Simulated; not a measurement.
## Electronic structure of Cl$_{2}$GaHO···HBr in real space

Input file:

```
crystal:
  periodic: [false, false, false]
  atoms:
    - { symbol: Ga, position_ang: [0.0, 0.0, 0.0] }
    - { symbol: O, position_ang: [0.0, 0.0, 2.14] }
    - { symbol: H, position_ang: [-0.9095, -0.2814, 2.4771] }
    - { symbol: Cl, position_ang: [1.9398, 0.0, -1.12] }
    - { symbol: Cl, position_ang: [-1.9398, 0.0, -1.12] }
    - { symbol: Br, position_ang: [0.5801, 2.5152, 0.8577] }
    - { symbol: H, position_ang: [0.2824, 1.2242, 2.016] }
basis:
  gaussian: { orbitals: def2-SVP }
hamiltonian:
  xc: hf
relax:
  f_tol: 0.15
  max_steps: 25
  restrain:
    - { distance: [0, 5], at: 3.62, k: 30.0 }
    - { distance: [6, 1], at: 2.21, k: 30.0 }
    - { distance: [0, 1], at: 1.79, k: 30.0 }
    - { distance: [6, 5], at: 1.55, k: 30.0 }
output:
  orbitals: {}
```

Launched as:

```sh
dft run input.yaml --threads 2 --pin off --max-ram 3072MiB --backend cpu --events-out ev --progress --plain --runs-dir out
```

The fields are those of the run's last geometry, not of the input's.

Not at a stationary point (largest force 1.8 eV/Å).

Theory: RHF/def2-SVP.

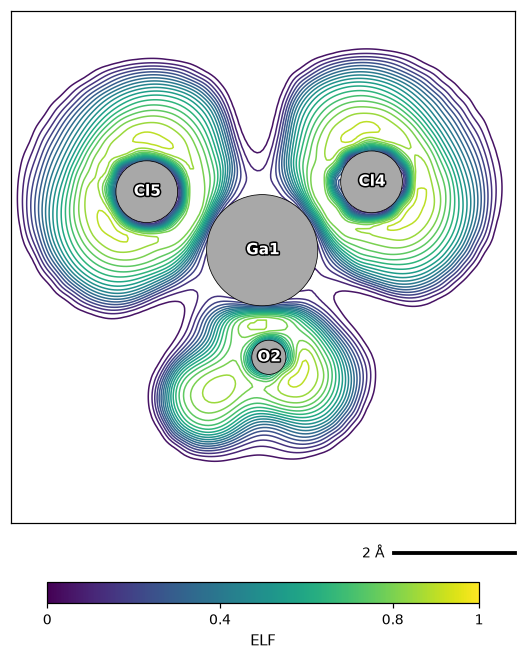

Figure 1. Electron localisation function on the plane of atoms Cl4, Ga1 and Cl5. Grey discs cover the atomic cores.

Q: What do the fields say about this system?

A: The plane passes through Ga, O and Cl nuclei. Ga–O (1.78 Å): the ELF peaks at about 0.85 in the valence shell of O, 0.6 Å from its nucleus, and is about 0.20 at the midpoint. Ga–Cl (2.13 Å): the ELF peaks at about 0.85 in the valence shell of Cl, 0.8 Å from its nucleus, and is about 0.60 at the midpoint. The ELF also peaks beside O2, Cl5 and Cl4, away from the bonds: lone-pair regions.

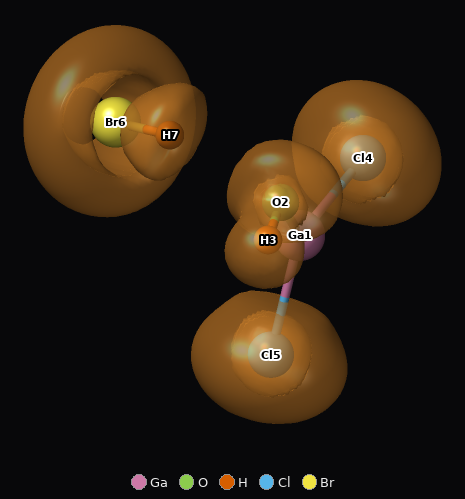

Figure 2. Isosurface of the electron localisation function at 0.75 (orange), seen at an oblique angle. Core shells and regions of very low density are left out.

Q: Describe the localisation domains.

A: The surface consists of one region around a hydrogen nucleus, one ring or bowl of non-bonding electrons around Br, two regions wrapped around Cl (the valence shell of each) and one joined region spread over several atoms (H, O), in which their bonds and any lone pairs are merged. Along the contacts the grid gives the following. O2···H7 (2.21 Å): the ELF dips to about 0.05 between them.

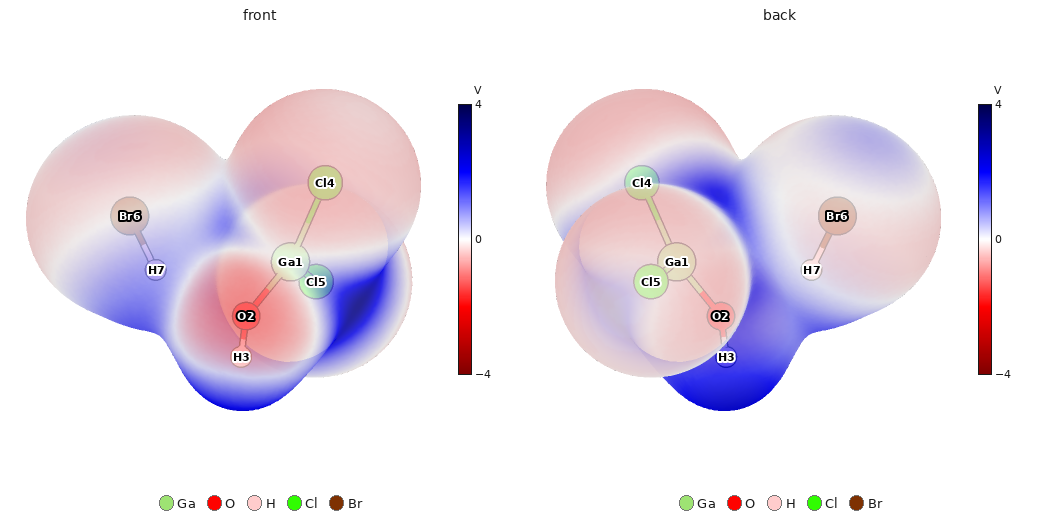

Figure 3. The molecular electrostatic potential painted on the density surface at 0.001 e/bohr³, seen from the front and from behind; red is negative and blue positive.

Q: Where is the surface potential most negative and most positive?

A: The most negative region (about −1.0 V) lies over O2, the most positive (about +3.0 V) over Ga1. Br6 shows a σ-hole: about +0.6 V at the tip opposite its bond, against about −0.1 V on its flanks. O2 is a likely acceptor of a hydrogen bond.

Cost: the run behind this (7 atoms in its input) took 20 s (wall time) on 2 threads of Arm Neoverse V2, with a peak memory of 0.35 GiB. The host was shared with other jobs. The program was a development build.
